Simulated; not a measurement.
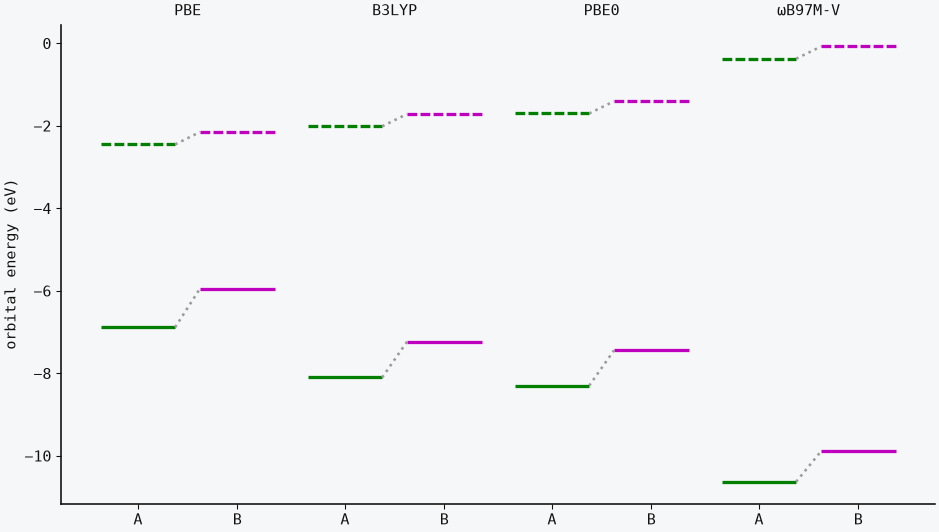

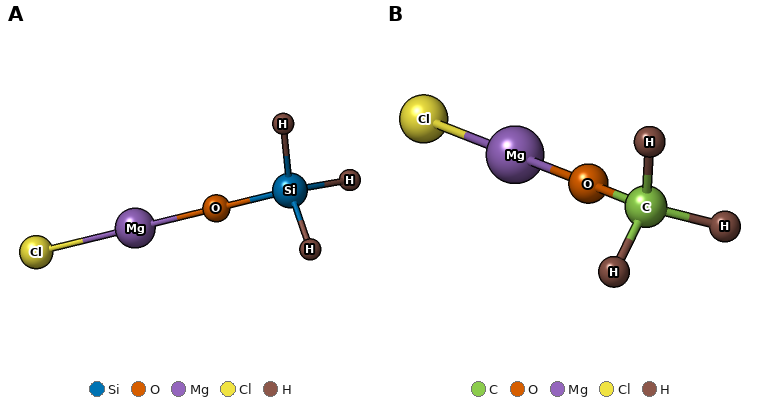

One change: A, MgSiH₃OCl (SMILES [SiH3][O][Mg][Cl]), becomes B, CH₃ClMgO (SMILES C[O][Mg][Cl]). SiH₃ on O is replaced by CH₃. HOMO (solid) and LUMO (dashed) computed in def2-TZVPP at PBE0-D4/def2-TZVP geometries, both minima by their frequencies, gas phase.

### What does the change do to HOMO and LUMO?

PBE: the HOMO rises by 0.94 eV, the LUMO rises by 0.30 eV, and the separation goes from 4.43 to 3.80 eV. B3LYP: the HOMO rises by 0.87 eV, the LUMO rises by 0.30 eV, and the separation goes from 6.09 to 5.52 eV. PBE0: the HOMO rises by 0.86 eV, the LUMO rises by 0.30 eV, and the separation goes from 6.60 to 6.04 eV. ωB97M-V: the HOMO rises by 0.74 eV, the LUMO rises by 0.30 eV, and the separation goes from 10.26 to 9.81 eV.

### Do the functionals agree on the effect?

They agree on the direction for both levels; the HOMO shift lies between 0.74 and 0.94 eV and the LUMO shift between 0.30 and 0.30 eV, while the separations themselves differ by up to 6.0 eV between functionals.

Known limits of this run: one conformer of each flexible molecule.
